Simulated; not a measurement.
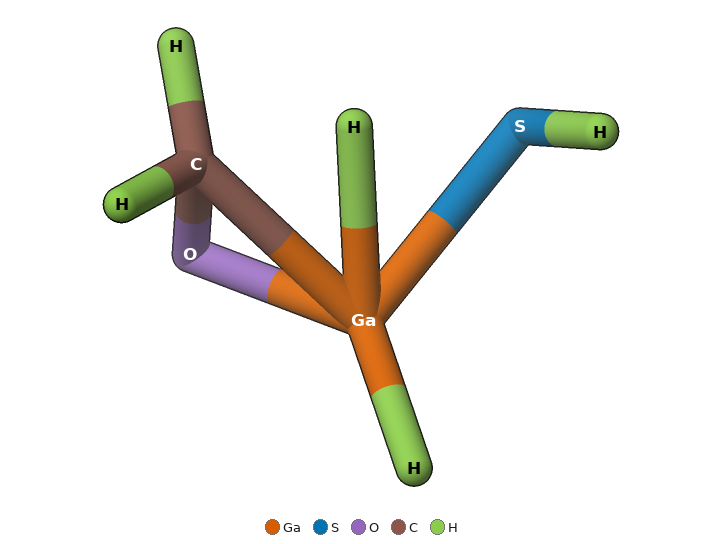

The picture shows the input geometry.

Input file:

```yaml
crystal:
  periodic: [false, false, false]
  atoms:
    - {symbol: Ga, position_ang: [-0.819101, -0.758838, -0.144785]}
    - {symbol: S, position_ang: [0.329745, -0.043217, -2.013982]}
    - {symbol: O, position_ang: [-1.272706, 0.843391, 0.606394]}
    - {symbol: C, position_ang: [0.097947, 0.793191, 0.945619]}
    - {symbol: H, position_ang: [0.696491, 0.230720, -0.266761]}
    - {symbol: H, position_ang: [-1.178960, -2.238454, 0.153949]}
    - {symbol: H, position_ang: [1.243645, -1.029832, -2.015391]}
    - {symbol: H, position_ang: [0.251615, 0.492944, 2.003590]}
    - {symbol: H, position_ang: [0.651325, 1.710093, 0.731368]}
basis:
  gaussian: {orbitals: def2-TZVP}
hamiltonian: {xc: pbe0, dispersion: d4}
relax: {f_tol: 0.005, max_steps: 200}
```

What the program printed (its end):

```
mean field -66367.69345226 eV, -2438.9677487323 hartree, gradient 1.9e-5 eV, S^2 0.000000; 1 other end points of the search recorded, 0 dependent functions left out
the calculation of the forces begins
reference -66367.69348322 eV, -2438.9677498701 hartree; 33, 33 occupied and 144, 144 virtual orbitals, 1235 factors
Total energy: -66367.85567697 eV, -2438.9737103805 hartree
Atom 0 at    -0.695520    -1.003628    -0.468469 Å, force    -0.000895    -0.003690    -0.002729 eV/Å
Atom 1 at     0.859138    -0.581048    -1.969863 Å, force     0.000352     0.000282     0.000923 eV/Å
Atom 2 at    -0.659339     0.046476     0.961947 Å, force     0.000219     0.001111     0.000331 eV/Å
Atom 3 at     0.264213     1.087014     1.151018 Å, force    -0.000131     0.000361     0.001422 eV/Å
Atom 4 at     1.102385     1.059059     0.442146 Å, force    -0.000587     0.000889     0.000029 eV/Å
Atom 5 at    -1.776565    -2.108768    -0.555516 Å, force     0.000696     0.001002    -0.000463 eV/Å
Atom 6 at     0.456279    -1.581862    -2.769974 Å, force    -0.000737    -0.000409     0.000753 eV/Å
Atom 7 at     0.680221     1.023805     2.161771 Å, force     0.000630     0.000151    -0.001195 eV/Å
Atom 8 at    -0.230809     2.058950     1.046941 Å, force     0.000454     0.000302     0.000930 eV/Å
Dipole moment:    -0.030384    -0.118072    -0.126713 e Å
```

Cost: the PBE0-D4/def2-TZVP run behind this (9 atoms in its input) took 66 s of wall time on 4 threads (processor not recorded). The program was a development build.
